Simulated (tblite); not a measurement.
# IPEA1-xTB run of ZnSiH4O (SMILES [OH][Zn][SiH3])

What is the vertical singlet–triplet gap of ZnSiH4O at IPEA1-xTB? 

The calculation is run with tblite 0.8.0.

26 further runs of the same task are left out: 2 for a known fault of the program, 24 set aside as unsound or not needed.

## (1) Starting point

The species is ZnSiH4O (7 atoms), meant as a singlet with charge 0. As SMILES, `[OH][Zn][SiH3]`. Geometry: a GFN2-xTB relaxation, a rough one for these elements and not checked as a minimum.

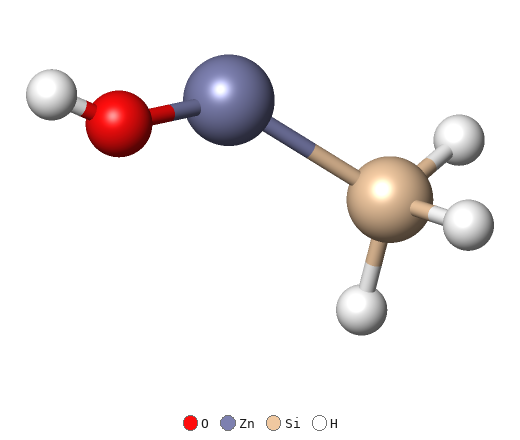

The structure, seen from a chosen angle (oxygen red, zinc blue, silicon light orange, hydrogen white).

## (2) Energy and forces at IPEA1-xTB

The input, script.py:

```python
import json
import numpy as np
from tblite.interface import Calculator

symbols = ["O", "Zn", "Si", "H", "H", "H", "H"]
numbers = np.array([8, 30, 14, 1, 1, 1, 1])
positions = np.array([
    [-1.451210, -2.011740, -0.035210],
    [-1.076640, -0.334710, -0.240160],
    [0.805560, 1.015810, 0.033630],
    [-2.116470, -2.690910, -0.079500],
    [1.927770, 0.598300, -0.815750],
    [1.314900, 0.990980, 1.411180],
    [0.596090, 2.432270, -0.274190],
]) / 0.529177210903  # angstrom to bohr

xtb = Calculator("IPEA1-xTB", numbers, positions, charge=0, uhf=0)
xtb.set("accuracy", 0.1)
xtb.add("spin-polarization", 1.0)
result = xtb.singlepoint()

print(f"Total energy: {result.get('energy'):.8f} Eh")
eps = np.atleast_2d(result.get("orbital-energies")) * 27.211386
occ = np.atleast_2d(result.get("orbital-occupations"))
filled = occ.sum(axis=0) if eps.shape[0] == 1 else occ[0]
homo = np.nonzero(filled > 0.5)[0].max()
print(f"HOMO {eps[0, homo]:.4f} eV")
if homo + 1 < eps.shape[1]:
    print(f"LUMO {eps[0, homo + 1]:.4f} eV, gap {eps[0, homo + 1] - eps[0, homo]:.4f} eV")
mu = result.get("dipole") * 2.541746
print(f"|mu|: {np.linalg.norm(mu):.4f} D, components " + " ".join(f"{c:.4f}" for c in mu))
q = result.get("charges")
g = result.get("gradient")
print("atom     charge      dE/dx        dE/dy        dE/dz   (Eh/bohr)")
for i, s in enumerate(symbols):
    print(f"{s:<2}{i + 1:<3} {q[i]:9.4f} {g[i, 0]:12.7f} {g[i, 1]:12.7f} {g[i, 2]:12.7f}")
print(f"gradient norm {np.linalg.norm(g):.6f} Eh/bohr")
out = {k: np.asarray(result.get(k)).tolist() for k in ("energy", "gradient", "charges", "dipole", "orbital-energies", "orbital-occupations")}
out.update(symbols=symbols, positions=(positions * 0.529177210903).tolist())
json.dump(out, open("results.json", "w"))
```

The run is started by

```console
python script.py
```

Standard output:

```text
------------------------------------------------------------
  cycle        total energy    energy error   density error
------------------------------------------------------------
      1     -9.084324245337  -9.1613470E+00   3.6087547E-01
      2     -9.218178953572  -1.3385471E-01   2.8031535E-01
      3     -9.446495444791  -2.2831649E-01   1.7685068E-01
      4     -9.550509809636  -1.0401436E-01   2.8167444E-02
      5     -9.552101014867  -1.5912052E-03   1.5838131E-02
      6     -9.552624116486  -5.2310162E-04   5.2521171E-03
      7     -9.552691441534  -6.7325048E-05   2.1233055E-03
      8     -9.552707821865  -1.6380332E-05   5.0781940E-04
      9     -9.552708655391  -8.3352543E-07   1.0432103E-04
     10     -9.552708688253  -3.2862161E-08   3.8845471E-06
     11     -9.552708688221   3.1716851E-11   4.3919533E-06
     12     -9.552708688274  -5.2599702E-11   1.1093568E-06
------------------------------------------------------------

 total:                                   0.005 sec
Total energy: -9.55270869 Eh
HOMO -11.7698 eV
LUMO -7.7028 eV, gap 4.0670 eV
|mu|: 2.6035 D, components -2.5113 0.0692 -0.6830
atom     charge      dE/dx        dE/dy        dE/dz   (Eh/bohr)
O 1     -0.4455    0.0040310   -0.0148379    0.0035302
Zn2      0.2295    0.0036707    0.0186399   -0.0023472
Si3      0.1292   -0.0124004   -0.0113132   -0.0016060
H 4      0.2046   -0.0022122    0.0033289   -0.0009961
H 5     -0.0366    0.0080319   -0.0040757   -0.0073758
H 6     -0.0367    0.0029933   -0.0008181    0.0115375
H 7     -0.0445   -0.0041143    0.0090760   -0.0027427
gradient norm 0.036079 Eh/bohr
```

Wall time 0.18 s (1 thread of Intel Xeon at 2.70GHz, shared host).

## (3) The triplet

The input, job.py:

```python
# IPEA1-xTB energy and gradient with ASE
import json
import numpy as np
from ase import Atoms
from ase.units import Bohr
from tblite.ase import TBLite
from ase.units import kJ, mol as mol_
from ase.units import Debye

mol = Atoms(["O", "Zn", "Si", "H", "H", "H", "H"], positions=Bohr * np.array([
    [-2.742389, -3.801638, -0.066537],
    [-2.034555, -0.632510, -0.453837],
    [1.522288, 1.919603, 0.063551],
    [-3.999549, -5.085083, -0.150233],
    [3.642957, 1.130623, -1.541544],
    [2.484801, 1.872681, 2.666744],
    [1.126447, 4.596324, -0.518144],
]))
start = mol.get_positions()

mol.calc = TBLite(
    method="IPEA1-xTB",
    multiplicity=3,
    accuracy=0.1,
    spin_polarization=1.0,
    verbosity=0,
)
print(f"Energy: {mol.get_potential_energy() / (kJ / mol_):.6f} kJ/mol")
print(f"Dipole: {np.linalg.norm(mol.get_dipole_moment()) / Debye:.4f} D")
print("Charges:", np.round(mol.get_charges(), 4))
print("Forces (eV/angstrom):")
for a, F in zip(mol, mol.get_forces()):
    print(f"{a.symbol:<2} {F[0]:11.6f} {F[1]:11.6f} {F[2]:11.6f}")
json.dump(dict(energy=mol.get_potential_energy(), forces=mol.get_forces().tolist(), dipole=mol.get_dipole_moment().tolist(), charges=mol.get_charges().tolist(),
               symbols=mol.get_chemical_symbols(), start=start.tolist(), final=mol.positions.tolist()), open("results.json", "w"))
```

The run is started by

```console
python job.py
```

Standard output:

```text
Energy: -24712.109462 kJ/mol
Dipole: 1.1761 D
Charges: [-0.4394  0.1759  0.1625  0.1879 -0.0262 -0.0262 -0.0345]
Forces (eV/angstrom):
O     0.773391   -0.415482    0.274064
Zn   -2.211431   -0.301141   -0.540100
Si    2.593629    0.292540    0.670605
H    -0.224682    0.339944   -0.117738
H    -0.387058    0.366517    0.238587
H    -0.194357    0.233350   -0.519839
H    -0.349492   -0.515728   -0.005580
```

Wall time 0.26 s (1 thread of Intel Xeon at 2.70GHz, shared host).

## (4) What came out

Level: IPEA1-xTB.

```
                                        quantity        value
                           singlet: total energy  -9.55271 Eh
                          singlet: dipole moment       2.60 D
                            singlet: HOMO energy    -11.77 eV
                            singlet: LUMO energy     -7.70 eV
                          singlet: HOMO–LUMO gap      4.07 eV
               singlet: largest force on an atom   0.984 eV/Å
                           triplet: total energy  -9.41235 Eh
                          triplet: dipole moment       1.18 D
               triplet: largest force on an atom   2.695 eV/Å
vertical energy of the triplet above the singlet     3.819 eV
```

What this shows: At this shape the triplet lies 3.82 eV (88 kcal/mol) above the singlet. The largest force (singlet) is 0.98 eV/Å: the shape isn't a stationary point for this species at this level. Mulliken charges (triplet) run from -0.44 on O1 to +0.19 on H4.
